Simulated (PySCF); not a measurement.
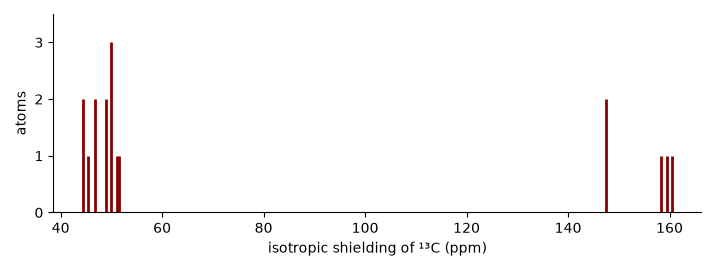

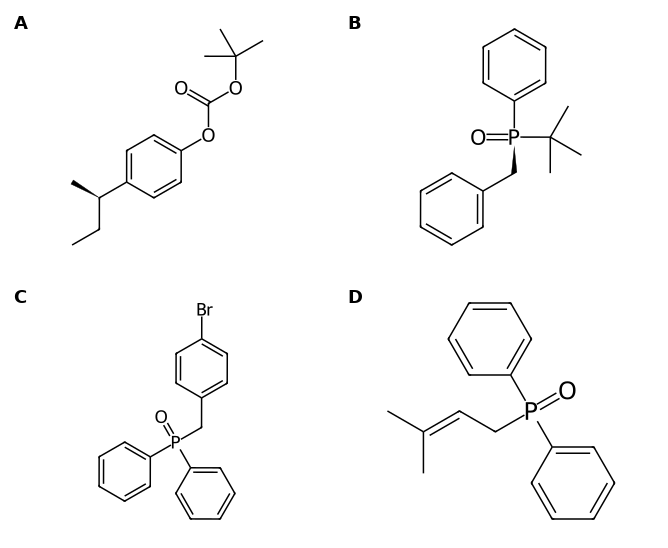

The sticks are computed shieldings of one of the molecules, for one fixed geometry (PBE0-D3(BJ)/def2-SVP) without averaging over rotations. Low shielding means a high chemical shift. Method: GIAO PBE0/pcSseg-1 NMR shielding, non-relativistic, IEF-PCM chloroform (PySCF 2.14.0).

> Match the spectrum to a structure.

B, `CC(C)(C)[P@@](=O)(Cc1ccccc1)c1ccccc1`. Its 17 C atoms give lines at 44.3 (2 atoms), 45.4, 46.7 (2 atoms), 48.9 (2 atoms), 50.0 (3 atoms), 51.1, 51.6, 147.5 (2 atoms), 158.3, 159.5, 160.5 ppm.

Timing: 4 timed runs behind this (PBE0/pcSseg-1 NMR shielding) took 26 to 47 s of wall time each, on 4 threads of Arm Neoverse V1 or Intel Xeon Platinum 8259CL. Shared hosts.
